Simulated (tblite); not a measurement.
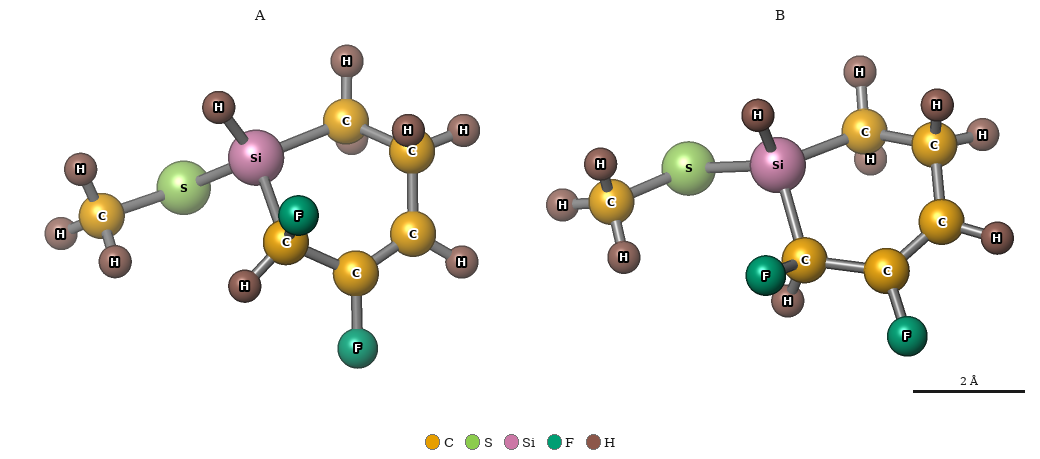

Two geometries of C$_{6}$H$_{10}$F$_{2}$SSi, drawn at one scale. One is the start of a relaxation, the other its converged end. Style: ball-and-stick. Shown at a tilt.

Level of theory: GFN2-xTB geometry optimisation, gas phase (tblite 0.8.0). 

Q: Which geometry has the lower energy?

A: Structure A is the relaxed one. The largest move after the best rigid fit is that of an F atom, 1.60 Å. Largest moves by element: F 1.60 Å, H 1.47 Å, C 0.62 Å, S 0.47 Å, Si 0.14 Å. Near-neighbour distances that change, for instance: C–Si 1.874 → 1.932 Å, C–F 1.364 → 1.398 Å, C–C 1.352 → 1.325 Å, C–C 1.517 → 1.490 Å. Bond angles that change, for instance: C–Si–H 113.0° → 105.8°, Si–C–H 109.9° → 116.2°, Si–C–C 114.8° → 109.5°. Groups turn about C–Si by about 55°, C–C by about 50°, C–C by about 35°. The energy falls by 5.20 kcal/mol in 137 geometry steps.

Time and hardware: the GFN2-xTB geometry optimisation behind this (20 atoms in its input) took 2.4 s of wall time on one thread of Arm Neoverse N1, with a peak memory of 0.18 GiB. The host was shared with other jobs.
